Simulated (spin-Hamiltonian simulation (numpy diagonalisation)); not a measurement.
# Muon spin polarisation beside ¹H nuclei

Without an applied field, a muon's spin precesses in the fields of nearby nuclear moments. The curve is computed for a muon at rest with two ¹H nuclei on opposite sides, both 1.63 Å away, averaged over a powder.

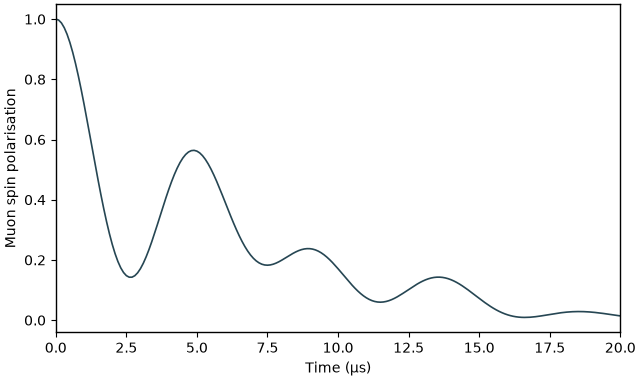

The polarisation first falls to 0.14 at 2.7 µs. Several frequencies overlap in the signal; the strongest parts are near 0.21 and 0.15 MHz. They scale with the dipolar frequency (μ₀/4π) h γ_μ γ_n / r³, 0.089 MHz for the ¹H nuclei, and so with 1/r³: the signal measures the distance to them. For this arrangement of nuclei a share of 0.49 doesn't oscillate. The whole curve is multiplied by a slow Gaussian damping (0.14 µs⁻¹) that stands for all other nuclei, so it tends to zero at long times.
